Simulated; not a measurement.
C₁₈Se: geometry relaxation (part 1 of 2)

The run: geometry relaxation of C₁₈Se (slab, 19 atoms in the cell). Method and program: DFT PBE, scalar-relativistic, plane waves, PAW, no spin polarisation.

It belongs to a series of runs on one base structure; here: end point A relaxed.

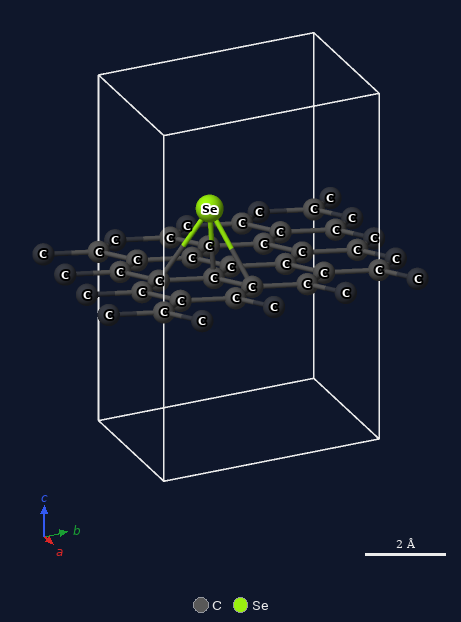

**Figure 1.** The input geometry (ball-and-stick view of the cell of the calculation, with the vacuum cut short, seen slightly off an axis; neighbours outside the cell are drawn fainter).

**Summary**

| quantity | value |
| --- | --- |
| outcome | converged |
| electrons treated | 88 |
| free energy | −9983.3831 eV |
| Fermi energy | −1.036 eV |
| final volume | 616.17 Å³ |
| largest force (length of the vector) at the end | 0.010 eV/Å |
| hardware | 1 thread of Arm Neoverse V2, 24 GiB of memory available, shared host |
| wall time | 58 s |
| peak memory | 0.69 GiB |

**Notes**

The k-point mesh may be coarse for a cell of this size, so the results may not be converged.

**Input**
```yaml
crystal:
  lattice:
    - [7.398, 0.0, 0.0]
    - [-3.699, 6.406856, 0.0]
    - [0.0, 0.0, 13.0]
  atoms:
    - { symbol: C, position: [0.0, 0.0, 0.0769231] }
    - { symbol: C, position: [0.2222222, 0.1111111, 0.0769231] }
    - { symbol: C, position: [0.0, 0.3333333, 0.0769231] }
    - { symbol: C, position: [0.2222222, 0.4444444, 0.0769231] }
    - { symbol: C, position: [0.0, 0.6666667, 0.0769231] }
    - { symbol: C, position: [0.2222222, 0.7777778, 0.0769231] }
    - { symbol: C, position: [0.3333333, 0.0, 0.0769231] }
    - { symbol: C, position: [0.5555556, 0.1111111, 0.0769231] }
    - { symbol: C, position: [0.3333333, 0.3333333, 0.0769231] }
    - { symbol: C, position: [0.5555556, 0.4444444, 0.0769231] }
    - { symbol: C, position: [0.3333333, 0.6666667, 0.0769231] }
    - { symbol: C, position: [0.5555556, 0.7777778, 0.0769231] }
    - { symbol: C, position: [0.6666667, 0.0, 0.0769231] }
    - { symbol: C, position: [0.8888889, 0.1111111, 0.0769231] }
    - { symbol: C, position: [0.6666667, 0.3333333, 0.0769231] }
    - { symbol: C, position: [0.8888889, 0.4444444, 0.0769231] }
    - { symbol: C, position: [0.6666667, 0.6666667, 0.0769231] }
    - { symbol: C, position: [0.8888889, 0.7777778, 0.0769231] }
    - { symbol: Se, position: [0.7185393, 0.2980983, 0.2238462] }
basis:
  ecutwfc: 420.0
kpoints:
  mp_grid: { grid: [2, 2, 1] }
hamiltonian:
  xc: pbe
scf:
  occupations: { method: fermi_dirac, width: 0.05 }
  lower_state_search: "off"
relax:
  f_tol: 0.03
  max_steps: 60
  adjacent_minimum: "off"
```

Launch command:
```bash
dft run input.yaml --threads 1 --pin off --max-ram 3072MiB --backend cpu --events-out ev --progress --plain --runs-dir out
```

**The program's output**
```
Engine: dft, aarch64-unknown-linux-gnu
Pseudopotentials: kind: paw
Pseudopotential: C, paw, valence charge 4, recommended cutoff 420 eV (normal), C.paw
Pseudopotential: Se, paw, valence charge 16, recommended cutoff 420 eV (normal), Se.paw
Functional definition: PBE
  parameter kappa = 0.804
  parameter beta = 0.06672455060314922
  exchange = pbe_x(kappa = kappa, mu = beta*pi^2/3)
  correlation = pbe_c(beta = beta)
Crystal: 19 atoms, lattice volume = 616.173 Å³
Basis set: ecut = 420 eV, 12055 PW (Γ), exchange–correlation on 100×100×180 points (8 copies of the dense FFT grid, shifted against one another)
Bands: 63, of which v1, the nominal top of the filled ones, is band 44 counted from 1 (43 counted from 0)
Symmetry: 1 space group operations
Space group: P1 (ITA 1), of the structure as read, at distance tolerance 8.5e-5 Å
k-points: 4
Non-local potential: C, projectors of the file, l = 0: 2, l = 1: 2, l = 2: 1
Non-local potential: Se, projectors of the file, l = 0: 2, l = 1: 2, l = 2: 3, l = 3: 1
PAW form: soft (Blöchl's): semilocal exchange-correlation on the pseudo side does not see the compensation charge
PAW one-centre angular grid: C, 110 points (default); XC on 64 Gauss nodes
PAW one-centre angular grid: Se, 590 points (default); XC on 64 Gauss nodes
Initial density: superposition of atomic densities (neutral atoms: chi_scale 0, normalization atom), corrected by the library's trained network
Initial wavefunctions: pseudopotential atomic-orbital guess
Functional: x = pbe(κ = 0.804, μ = 0.2195149727645171), c = pbe(β = 0.06672455060314922)
SCF iter   1: F=—  HF=-9982.194286 eV  |F-HF|=—  |Δ(HF+E_count)|=         —  Δρ=6.07e-3  dr2=3.93e-1  ethr=1.77e-3  ⟨swp⟩=13.2  Hψ=1636  notcnv=0  defer=26
preconditioner: auto → LDOS  [metal: Δε(μ)=0.082 eV  Ē_g=13.863 eV  σ=0.050 eV  W_gap=0.39  n_scr=86 (ndim 8)  ℏωp=13.2 eV  f_vac=0.667  D(μ)=4.24/eV (n_scr^D=22)  β→1.0]
SCF iter   2: F=—  HF=-9982.165321 eV  |F-HF|=—  |Δ(HF+E_count)|=   2.90e-2  Δρ=4.07e-3  dr2=1.93e-1  ethr=4.47e-4  ⟨swp⟩=3.2  Hψ=480  notcnv=0  defer=47
SCF iter   3: F=—  HF=-9982.129097 eV  |F-HF|=—  |Δ(HF+E_count)|=   3.62e-2  Δρ=1.05e-3  dr2=1.47e-2  ethr=2.19e-4  ⟨swp⟩=3.0  Hψ=365  notcnv=0  defer=47
SCF iter   4: F=—  HF=-9982.127861 eV  |F-HF|=—  |Δ(HF+E_count)|=   1.24e-3  Δρ=3.63e-4  dr2=1.27e-3  ethr=1.68e-5  ⟨swp⟩=2.0  Hψ=356  notcnv=0  defer=47
SCF iter   5: F=—  HF=-9982.127776 eV  |F-HF|=—  |Δ(HF+E_count)|=   8.43e-5  Δρ=1.44e-4  dr2=2.07e-4  ethr=1.44e-6  ⟨swp⟩=2.0  Hψ=326  notcnv=0  defer=47
SCF iter   6: F=—  HF=-9982.127778 eV  |F-HF|=—  |Δ(HF+E_count)|=   2.03e-6  Δρ=7.03e-5  dr2=4.58e-5  ethr=2.35e-7  ⟨swp⟩=2.0  Hψ=323  notcnv=0  defer=47
SCF iter   7: F=-9982.127781 eV  HF=-9982.127782 eV  |F-HF|=1.09e-6  |Δ(HF+E_count)|=   3.93e-6  Δρ=2.64e-5  dr2=6.36e-6  ethr=2.56e-8  ⟨swp⟩=4.0  Hψ=771  notcnv=0
SCF 1 converged in 7 iterations: F = -9982.127781 eV  dr2 = 6.36e-6
  greatest PAW one-centre occupation: 1.000 electrons in one spin orbital (limit 2), on the Se atom at site 18 (counted from 0), in its partial waves of l = 2
relax step   1: F+E_penalty+E_count = -9982.12778121 eV  Δ(F+E_penalty+E_count) = +0.000e0 eV  max|allowed force component| = 4.054e0 eV/Å  Δτ_max = 0.0000 Å  (7 SCF iters, dr2 threshold 2.25e-5 eV, accepted)
Initial density: handed on by an earlier stage of this run
Initial wavefunctions: those handed on with the density
iter 1 solved again at ethr=2.71e-4 eV; its pass at ethr=3.10e-3 eV (dr2=2.39e-1 eV) is discarded
SCF iter   1: F=—  HF=-9982.909649 eV  |F-HF|=—  |Δ(HF+E_count)|=         —  Δρ=6.61e-3  dr2=2.22e-1  ethr=2.71e-4  ⟨swp⟩=1.2  Hψ=947  notcnv=0  defer=47
preconditioner: auto → LDOS  [metal: Δε(μ)=0.050 eV  Ē_g=13.797 eV  σ=0.050 eV  W_gap=0.24  n_scr=86 (ndim 8)  ℏωp=13.2 eV  f_vac=0.664  D(μ)=4.71/eV (n_scr^D=22)  β→1.0]
SCF iter   2: F=—  HF=-9982.881095 eV  |F-HF|=—  |Δ(HF+E_count)|=   2.86e-2  Δρ=3.16e-3  dr2=9.35e-2  ethr=2.52e-4  ⟨swp⟩=3.0  Hψ=429  notcnv=0  defer=47
SCF iter   3: F=—  HF=-9982.857353 eV  |F-HF|=—  |Δ(HF+E_count)|=   2.37e-2  Δρ=8.79e-4  dr2=1.16e-2  ethr=1.06e-4  ⟨swp⟩=2.0  Hψ=430  notcnv=0  defer=47
SCF iter   4: F=—  HF=-9982.855470 eV  |F-HF|=—  |Δ(HF+E_count)|=   1.88e-3  Δρ=2.26e-4  dr2=5.22e-4  ethr=1.32e-5  ⟨swp⟩=2.0  Hψ=349  notcnv=0  defer=47
SCF iter   5: F=-9982.855430 eV  HF=-9982.855460 eV  |F-HF|=3.03e-5  |Δ(HF+E_count)|=   9.96e-6  Δρ=8.05e-5  dr2=7.64e-5  ethr=1.14e-7  ⟨swp⟩=3.0  Hψ=931  notcnv=0
SCF 2 converged in 5 iterations: F = -9982.855430 eV  dr2 = 7.64e-5
relax step   2: F+E_penalty+E_count = -9982.85543014 eV  Δ(F+E_penalty+E_count) = -7.276e-1 eV  max|allowed force component| = 1.831e0 eV/Å  Δτ_max = 0.1948 Å  (5 SCF iters, dr2 threshold 1.00e-4 eV, accepted)
SCF iter   1: F=—  HF=-9983.218749 eV  |F-HF|=—  |Δ(HF+E_count)|=         —  Δρ=7.24e-3  dr2=3.04e-1  ethr=2.61e-3  ⟨swp⟩=4.0  Hψ=629  notcnv=0  defer=46
preconditioner: auto → LDOS  [metal: Δε(μ)=0.060 eV  Ē_g=13.753 eV  σ=0.050 eV  W_gap=0.29  n_scr=86 (ndim 8)  ℏωp=13.2 eV  f_vac=0.661  D(μ)=4.81/eV (n_scr^D=22)  β→1.0]
SCF iter   2: F=—  HF=-9983.186827 eV  |F-HF|=—  |Δ(HF+E_count)|=   3.19e-2  Δρ=3.75e-3  dr2=1.51e-1  ethr=3.45e-4  ⟨swp⟩=3.2  Hψ=516  notcnv=0  defer=47
SCF iter   3: F=—  HF=-9983.148962 eV  |F-HF|=—  |Δ(HF+E_count)|=   3.79e-2  Δρ=1.09e-3  dr2=1.34e-2  ethr=1.72e-4  ⟨swp⟩=2.8  Hψ=363  notcnv=0  defer=47
SCF iter   4: F=—  HF=-9983.146424 eV  |F-HF|=—  |Δ(HF+E_count)|=   2.54e-3  Δρ=2.73e-4  dr2=6.37e-4  ethr=1.53e-5  ⟨swp⟩=2.0  Hψ=429  notcnv=0  defer=47
SCF iter   5: F=-9983.146435 eV  HF=-9983.146441 eV  |F-HF|=6.03e-6  |Δ(HF+E_count)|=   1.69e-5  Δρ=8.84e-5  dr2=6.73e-5  ethr=1.14e-7  ⟨swp⟩=3.0  Hψ=949  notcnv=0
SCF 3 converged in 5 iterations: F = -9983.146435 eV  dr2 = 6.73e-5
relax step   3: F+E_penalty+E_count = -9983.14643470 eV  Δ(F+E_penalty+E_count) = -2.910e-1 eV  max|allowed force component| = 4.248e-1 eV/Å  Δτ_max = 0.1957 Å  (5 SCF iters, dr2 threshold 1.00e-4 eV, accepted)
iter 1 solved again at ethr=1.94e-4 eV; its pass at ethr=3.10e-3 eV (dr2=1.71e-1 eV) is discarded
SCF iter   1: F=—  HF=-9983.310811 eV  |F-HF|=—  |Δ(HF+E_count)|=         —  Δρ=6.33e-3  dr2=1.73e-1  ethr=1.94e-4  ⟨swp⟩=1.2  Hψ=894  notcnv=0  defer=47
preconditioner: auto → LDOS  [insulator: Δε(μ)=0.171 eV  Ē_g=13.768 eV  σ=0.050 eV  W_gap=0.69  n_scr=86 (ndim 8)  ℏωp=13.2 eV  f_vac=0.659  D(μ)=2.83/eV (n_scr^D=2)  ε∞_Penn≈1.9  β→1.0]
SCF iter   2: F=—  HF=-9983.282214 eV  |F-HF|=—  |Δ(HF+E_count)|=   2.86e-2  Δρ=2.67e-3  dr2=5.05e-2  ethr=1.94e-4  ⟨swp⟩=2.5  Hψ=404  notcnv=0  defer=47
SCF iter   3: F=—  HF=-9983.266552 eV  |F-HF|=—  |Δ(HF+E_count)|=   1.57e-2  Δρ=5.43e-4  dr2=2.23e-3  ethr=5.74e-5  ⟨swp⟩=2.0  Hψ=370  notcnv=0  defer=47
SCF iter   4: F=—  HF=-9983.266124 eV  |F-HF|=—  |Δ(HF+E_count)|=   4.28e-4  Δρ=2.22e-4  dr2=4.13e-4  ethr=2.53e-6  ⟨swp⟩=2.0  Hψ=371  notcnv=0  defer=47
SCF iter   5: F=—  HF=-9983.266062 eV  |F-HF|=—  |Δ(HF+E_count)|=   6.17e-5  Δρ=6.86e-5  dr2=4.53e-5  ethr=4.70e-7  ⟨swp⟩=2.0  Hψ=363  notcnv=0  defer=47
SCF iter   6: F=-9983.266069 eV  HF=-9983.266067 eV  |F-HF|=1.55e-6  |Δ(HF+E_count)|=   5.36e-6  Δρ=2.80e-5  dr2=7.10e-6  ethr=1.28e-8  ⟨swp⟩=5.0  Hψ=840  notcnv=0
SCF 4 converged in 6 iterations: F = -9983.266069 eV  dr2 = 7.10e-6
relax step   4: F+E_penalty+E_count = -9983.26606893 eV  Δ(F+E_penalty+E_count) = -1.196e-1 eV  max|allowed force component| = 3.276e-1 eV/Å  Δτ_max = 0.2000 Å  (6 SCF iters, dr2 threshold 1.13e-5 eV, accepted)
SCF iter   1: F=—  HF=-9983.388235 eV  |F-HF|=—  |Δ(HF+E_count)|=         —  Δρ=6.38e-3  dr2=1.80e-1  ethr=2.04e-3  ⟨swp⟩=4.0  Hψ=624  notcnv=0  defer=46
preconditioner: auto → Resta (q_TF=auto, 1.973 Å⁻¹)  ε∞=1.9  [insulator: Δε(μ)=0.319 eV  Ē_g=13.768 eV  σ=0.050 eV  W_gap=0.92  n_scr=86 (ndim 8)  ℏωp=13.2 eV  f_vac=0.659  D(μ)=0.79/eV (n_scr^D=0)  ε∞_Penn≈1.9  vacuum switching on, ρ_ref=1.4e-2 e/Å³]
SCF iter   2: F=—  HF=-9983.342676 eV  |F-HF|=—  |Δ(HF+E_count)|=   4.56e-2  Δρ=2.90e-3  dr2=3.51e-2  ethr=2.05e-4  ⟨swp⟩=2.0  Hψ=411  notcnv=0  defer=47
preconditioner: auto → LDOS  [insulator: Δε(μ)=0.301 eV  Ē_g=13.748 eV  σ=0.050 eV  W_gap=0.91  n_scr=86 (ndim 8)  ℏωp=13.2 eV  f_vac=0.659  D(μ)=0.96/eV (n_scr^D=2)  ε∞_Penn≈1.9  β→1.0]
SCF iter   3: F=—  HF=-9983.342757 eV  |F-HF|=—  |Δ(HF+E_count)|=   8.15e-5  Δρ=1.51e-3  dr2=2.57e-2  ethr=3.98e-5  ⟨swp⟩=2.0  Hψ=380  notcnv=0  defer=47
SCF iter   4: F=—  HF=-9983.338206 eV  |F-HF|=—  |Δ(HF+E_count)|=   4.55e-3  Δρ=3.97e-4  dr2=1.77e-3  ethr=2.92e-5  ⟨swp⟩=2.0  Hψ=336  notcnv=0  defer=47
SCF iter   5: F=—  HF=-9983.337871 eV  |F-HF|=—  |Δ(HF+E_count)|=   3.34e-4  Δρ=1.77e-4  dr2=3.67e-4  ethr=2.02e-6  ⟨swp⟩=2.0  Hψ=399  notcnv=0  defer=47
SCF iter   6: F=—  HF=-9983.337822 eV  |F-HF|=—  |Δ(HF+E_count)|=   4.94e-5  Δρ=5.19e-5  dr2=1.61e-5  ethr=4.17e-7  ⟨swp⟩=2.0  Hψ=294  notcnv=0  defer=47
SCF iter   7: F=-9983.337824 eV  HF=-9983.337824 eV  |F-HF|=4.99e-7  |Δ(HF+E_count)|=   1.81e-6  Δρ=1.94e-5  dr2=1.82e-6  ethr=7.62e-9  ⟨swp⟩=5.0  Hψ=863  notcnv=0
SCF 5 converged in 7 iterations: F = -9983.337824 eV  dr2 = 1.82e-6
relax step   5: F+E_penalty+E_count = -9983.33782433 eV  Δ(F+E_penalty+E_count) = -7.176e-2 eV  max|allowed force component| = 4.329e-1 eV/Å  Δτ_max = 0.2000 Å  (7 SCF iters, dr2 threshold 6.71e-6 eV, accepted)
SCF iter   1: F=—  HF=-9983.389096 eV  |F-HF|=—  |Δ(HF+E_count)|=         —  Δρ=3.76e-3  dr2=6.49e-2  ethr=1.02e-3  ⟨swp⟩=4.2  Hψ=625  notcnv=0  defer=47
preconditioner: auto → LDOS  [insulator: Δε(μ)=0.247 eV  Ē_g=13.780 eV  σ=0.050 eV  W_gap=0.84  n_scr=86 (ndim 8)  ℏωp=13.2 eV  f_vac=0.660  D(μ)=1.45/eV (n_scr^D=2)  ε∞_Penn≈1.9  β→1.0]
SCF iter   2: F=—  HF=-9983.391611 eV  |F-HF|=—  |Δ(HF+E_count)|=   2.51e-3  Δρ=2.55e-3  dr2=7.68e-2  ethr=7.38e-5  ⟨swp⟩=2.0  Hψ=497  notcnv=0  defer=47
SCF iter   3: F=—  HF=-9983.377635 eV  |F-HF|=—  |Δ(HF+E_count)|=   1.40e-2  Δρ=1.23e-3  dr2=2.51e-2  ethr=7.38e-5  ⟨swp⟩=2.0  Hψ=367  notcnv=0  defer=47
SCF iter   4: F=—  HF=-9983.372726 eV  |F-HF|=—  |Δ(HF+E_count)|=   4.91e-3  Δρ=3.16e-4  dr2=9.06e-4  ethr=2.86e-5  ⟨swp⟩=2.0  Hψ=352  notcnv=0  defer=47
SCF iter   5: F=—  HF=-9983.372505 eV  |F-HF|=—  |Δ(HF+E_count)|=   2.22e-4  Δρ=8.77e-5  dr2=9.91e-5  ethr=1.03e-6  ⟨swp⟩=2.0  Hψ=336  notcnv=0  defer=47
SCF iter   6: F=-9983.372486 eV  HF=-9983.372486 eV  |F-HF|=5.11e-8  |Δ(HF+E_count)|=   1.90e-5  Δρ=2.48e-5  dr2=3.06e-6  ethr=1.13e-7  ⟨swp⟩=4.5  Hψ=752  notcnv=0
SCF 6 converged in 6 iterations: F = -9983.372486 eV  dr2 = 3.06e-6
relax step   6: F+E_penalty+E_count = -9983.37248554 eV  Δ(F+E_penalty+E_count) = -3.466e-2 eV  max|allowed force component| = 2.921e-1 eV/Å  Δτ_max = 0.1535 Å  (6 SCF iters, dr2 threshold 1.00e-4 eV, accepted)
SCF iter   1: F=—  HF=-9983.387754 eV  |F-HF|=—  |Δ(HF+E_count)|=         —  Δρ=1.99e-3  dr2=1.72e-2  ethr=5.85e-5  ⟨swp⟩=3.8  Hψ=606  notcnv=0  defer=47
preconditioner: auto → LDOS  [insulator: Δε(μ)=0.292 eV  Ē_g=13.765 eV  σ=0.050 eV  W_gap=0.90  n_scr=86 (ndim 8)  ℏωp=13.2 eV  f_vac=0.661  D(μ)=0.98/eV (n_scr^D=2)  ε∞_Penn≈1.9  β→1.0]
SCF iter   2: F=—  HF=-9983.389320 eV  |F-HF|=—  |Δ(HF+E_count)|=   1.57e-3  Δρ=1.40e-3  dr2=2.70e-2  ethr=1.95e-5  ⟨swp⟩=2.2  Hψ=507  notcnv=0  defer=47
SCF iter   3: F=—  HF=-9983.385146 eV  |F-HF|=—  |Δ(HF+E_count)|=   4.17e-3  Δρ=8.63e-4  dr2=1.43e-2  ethr=1.95e-5  ⟨swp⟩=2.0  Hψ=375  notcnv=0  defer=47
SCF iter   4: F=—  HF=-9983.382382 eV  |F-HF|=—  |Δ(HF+E_count)|=   2.76e-3  Δρ=1.65e-4  dr2=4.95e-4  ethr=1.63e-5  ⟨swp⟩=2.0  Hψ=261  notcnv=0  defer=47
SCF iter   5: F=—  HF=-9983.382263 eV  |F-HF|=—  |Δ(HF+E_count)|=   1.19e-4  Δρ=4.69e-5  dr2=3.30e-5  ethr=5.63e-7  ⟨swp⟩=2.0  Hψ=344  notcnv=0  defer=47
SCF iter   6: F=-9983.382257 eV  HF=-9983.382258 eV  |F-HF|=1.25e-6  |Δ(HF+E_count)|=   5.40e-6  Δρ=1.63e-5  dr2=1.79e-6  ethr=3.75e-8  ⟨swp⟩=4.0  Hψ=764  notcnv=0
SCF 7 converged in 6 iterations: F = -9983.382257 eV  dr2 = 1.79e-6
relax step   7: F+E_penalty+E_count = -9983.38225662 eV  Δ(F+E_penalty+E_count) = -9.771e-3 eV  max|allowed force component| = 6.651e-2 eV/Å  Δτ_max = 0.0270 Å  (6 SCF iters, dr2 threshold 3.89e-5 eV, accepted)
SCF iter   1: F=—  HF=-9983.383676 eV  |F-HF|=—  |Δ(HF+E_count)|=         —  Δρ=6.69e-4  dr2=1.91e-3  ethr=2.24e-5  ⟨swp⟩=2.0  Hψ=508  notcnv=0  defer=47
preconditioner: auto → LDOS  [insulator: Δε(μ)=0.263 eV  Ē_g=13.762 eV  σ=0.050 eV  W_gap=0.87  n_scr=86 (ndim 8)  ℏωp=13.2 eV  f_vac=0.661  D(μ)=1.26/eV (n_scr^D=2)  ε∞_Penn≈1.9  β→1.0]
SCF iter   2: F=—  HF=-9983.383806 eV  |F-HF|=—  |Δ(HF+E_count)|=   1.31e-4  Δρ=4.61e-4  dr2=2.76e-3  ethr=2.17e-6  ⟨swp⟩=2.8  Hψ=566  notcnv=0  defer=47
SCF iter   3: F=—  HF=-9983.383364 eV  |F-HF|=—  |Δ(HF+E_count)|=   4.43e-4  Δρ=2.78e-4  dr2=1.42e-3  ethr=2.17e-6  ⟨swp⟩=2.0  Hψ=350  notcnv=0  defer=47
SCF iter   4: F=—  HF=-9983.383080 eV  |F-HF|=—  |Δ(HF+E_count)|=   2.84e-4  Δρ=5.50e-5  dr2=4.67e-5  ethr=1.62e-6  ⟨swp⟩=2.0  Hψ=244  notcnv=0  defer=47
SCF iter   5: F=—  HF=-9983.382939 eV  |F-HF|=—  |Δ(HF+E_count)|=   1.41e-4  Δρ=1.42e-5  dr2=2.50e-6  ethr=5.31e-8  ⟨swp⟩=2.0  Hψ=319  notcnv=0  defer=47
SCF iter   6: F=-9983.382939 eV  HF=-9983.382939 eV  |F-HF|=3.23e-8  |Δ(HF+E_count)|=   4.41e-7  Δρ=4.15e-6  dr2=7.36e-8  ethr=1.14e-10  ⟨swp⟩=4.0  Hψ=1002  notcnv=0
SCF 8 converged in 6 iterations: F = -9983.382939 eV  dr2 = 7.36e-8
relax step   8: F+E_penalty+E_count = -9983.38293899 eV  Δ(F+E_penalty+E_count) = -6.824e-4 eV  max|allowed force component| = 6.229e-2 eV/Å  Δτ_max = 0.0083 Å  (6 SCF iters, accepted)
SCF iter   1: F=—  HF=-9983.383231 eV  |F-HF|=—  |Δ(HF+E_count)|=         —  Δρ=1.51e-4  dr2=1.20e-4  ethr=8.48e-7  ⟨swp⟩=2.0  Hψ=479  notcnv=0  defer=47
preconditioner: auto → LDOS  [insulator: Δε(μ)=0.277 eV  Ē_g=13.758 eV  σ=0.050 eV  W_gap=0.88  n_scr=86 (ndim 8)  ℏωp=13.2 eV  f_vac=0.661  D(μ)=1.12/eV (n_scr^D=2)  ε∞_Penn≈1.9  β→1.0]
SCF iter   2: F=—  HF=-9983.383234 eV  |F-HF|=—  |Δ(HF+E_count)|=   2.75e-6  Δρ=1.10e-4  dr2=1.58e-4  ethr=1.37e-7  ⟨swp⟩=3.0  Hψ=598  notcnv=0  defer=47
SCF iter   3: F=—  HF=-9983.383201 eV  |F-HF|=—  |Δ(HF+E_count)|=   3.26e-5  Δρ=4.40e-5  dr2=3.64e-5  ethr=1.37e-7  ⟨swp⟩=2.0  Hψ=346  notcnv=0  defer=47
SCF iter   4: F=—  HF=-9983.383060 eV  |F-HF|=—  |Δ(HF+E_count)|=   1.41e-4  Δρ=8.47e-6  dr2=3.95e-7  ethr=4.14e-8  ⟨swp⟩=2.0  Hψ=256  notcnv=0  defer=47
SCF iter   5: F=-9983.383060 eV  HF=-9983.383060 eV  |F-HF|=4.26e-8  |Δ(HF+E_count)|=   2.02e-8  Δρ=3.45e-6  dr2=7.54e-8  ethr=1.14e-10  ⟨swp⟩=5.0  Hψ=900  notcnv=0
SCF 9 converged in 5 iterations: F = -9983.383060 eV  dr2 = 7.54e-8
relax step   9: F+E_penalty+E_count = -9983.38305966 eV  Δ(F+E_penalty+E_count) = -1.207e-4 eV  max|allowed force component| = 9.495e-3 eV/Å  Δτ_max = 0.0015 Å  (5 SCF iters, accepted)
```

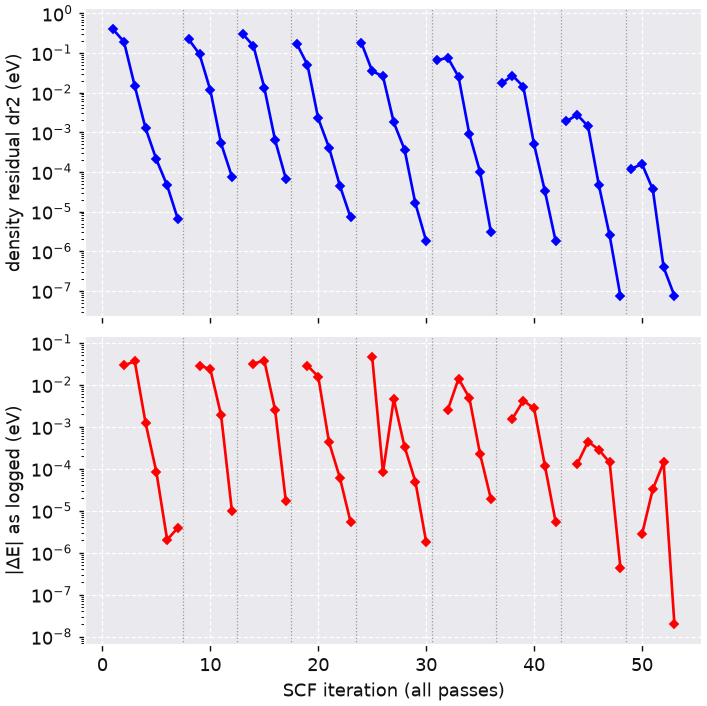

**Figure 2.** Convergence of the self-consistent field: density residual dr2 and size of the energy change against the SCF iteration. The dotted lines part the SCF passes of the relaxation: geometry steps, rejected trials and re-solves on a re-selected basis. The 9 passes take 5 to 7 iterations each, 53 in all.
